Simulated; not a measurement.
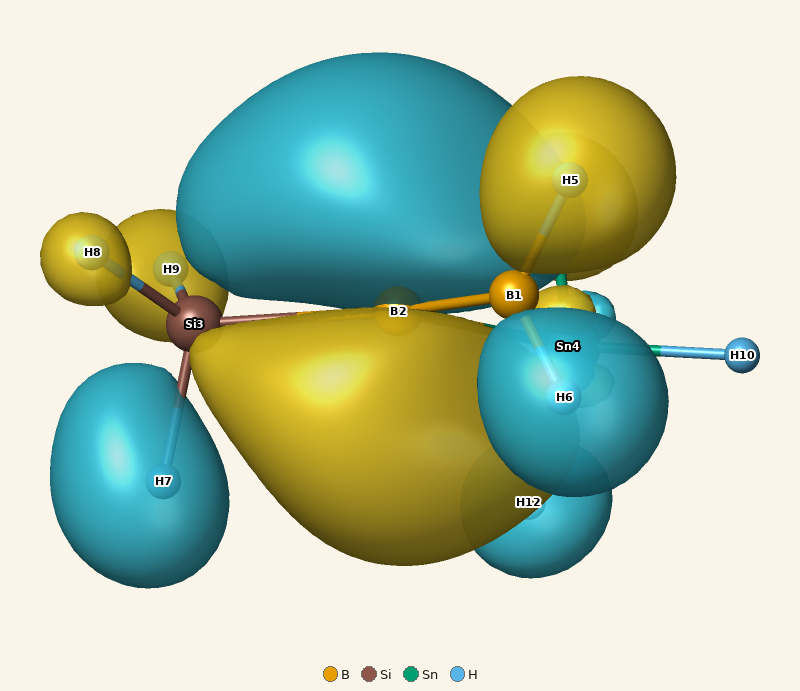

Figure 1: B2H8SiSn. The LUMO at ±0.06 Å⁻³ᐟ² (yellow and cyan are the two phases), seen from one side.

Core potentials replace the inner electrons of Sn.

These are results of RKS r2SCAN-D4/def2-SVP, not measurements.

Input file:

```
crystal:
  periodic: [false, false, false]
  atoms:
    - { symbol: B, position_ang: [-1.0018, 1.5959, -0.2989] }
    - { symbol: B, position_ang: [-0.189, 0.2676, 0.0293] }
    - { symbol: Si, position_ang: [0.0709, -0.2656, 1.8569] }
    - { symbol: Sn, position_ang: [0.7195, -0.9434, -1.623] }
    - { symbol: H, position_ang: [-1.2217, 1.9572, -1.4509] }
    - { symbol: H, position_ang: [-1.4946, 2.3117, 0.5647] }
    - { symbol: H, position_ang: [0.8558, 0.7987, 2.5847] }
    - { symbol: H, position_ang: [-1.1565, -0.4788, 2.5143] }
    - { symbol: H, position_ang: [0.8982, -1.4896, 1.9417] }
    - { symbol: H, position_ang: [1.75, 0.0239, -2.542] }
    - { symbol: H, position_ang: [-0.6734, -1.5165, -2.6156] }
    - { symbol: H, position_ang: [1.5196, -2.3163, -0.9272] }
basis:
  gaussian: { orbitals: def2-SVP }
hamiltonian:
  xc: r2scan
  dispersion: d4
relax:
  f_tol: 0.02
  max_steps: 50
output:
  orbitals: {}
```

Launched as:

```sh
dft run input.yaml --threads 2 --pin off --max-ram 3072MiB --backend cpu --events-out ev --progress --plain --runs-dir out
```

The fields are those of the run's last geometry, not of the input's.

Describe this orbital and give its energy.

Its weight (Hirshfeld) is mainly on B2 (about 50 %), B1 (about 10 %) and Sn4 (about 10 %). Its energy is −3.18 eV.

The r2SCAN-D4/def2-SVP relaxation behind this (12 atoms in its input) needed 2 min (wall time) on 2 threads of Intel Xeon Platinum 8259CL (Skylake/Cascade Lake), with a peak memory of 0.2 GiB. The host was shared with other jobs. The program was a development build.
